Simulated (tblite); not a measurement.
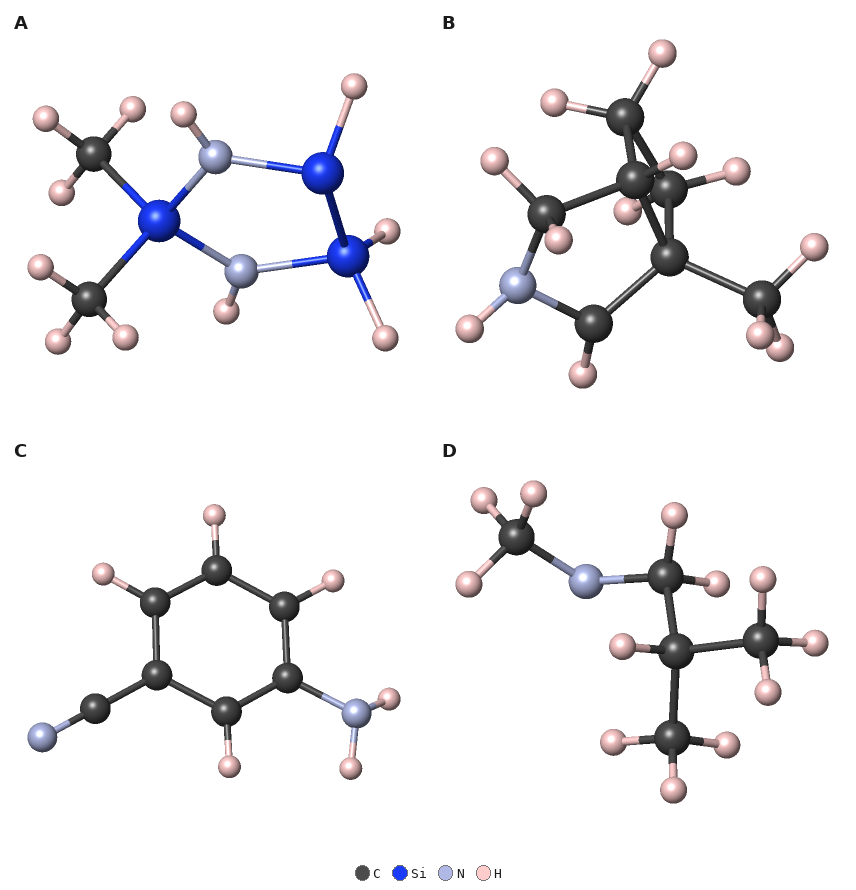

Figure made from data computed with tblite.

```xyz
18
charge 0, multiplicity 2
C     2.5216   -0.3127    0.2127
N     1.6379   -0.1339   -0.8643
C     0.3820   -0.7465   -0.7738
C    -0.6667    0.2022   -0.1144
C    -1.9953   -0.5261    0.0428
C    -0.8266    1.4665   -0.9479
H     3.5040   -0.5901   -0.1864
H     2.2020   -1.0599    0.9556
H     2.6712    0.6522    0.7168
H     0.0324   -0.9583   -1.7897
H     0.3982   -1.6783   -0.1804
H    -0.2822    0.4708    0.8757
H    -1.8861   -1.4140    0.6622
H    -2.3812   -0.8288   -0.9284
H    -2.7245    0.1311    0.5124
H    -1.4852    2.1717   -0.4448
H    -1.2521    1.2272   -1.9198
H     0.1419    1.9333   -1.1046
```

Which picture belongs to the input above?

Answer. D. The file holds C5H12N, `C[N]CC(C)C`.

Run times: 4 timed runs behind this (inputs of 15 to 20 atoms) took 0.46 to 0.92 s of wall time each, on one thread of Arm Neoverse V1. The hosts were shared with other jobs.
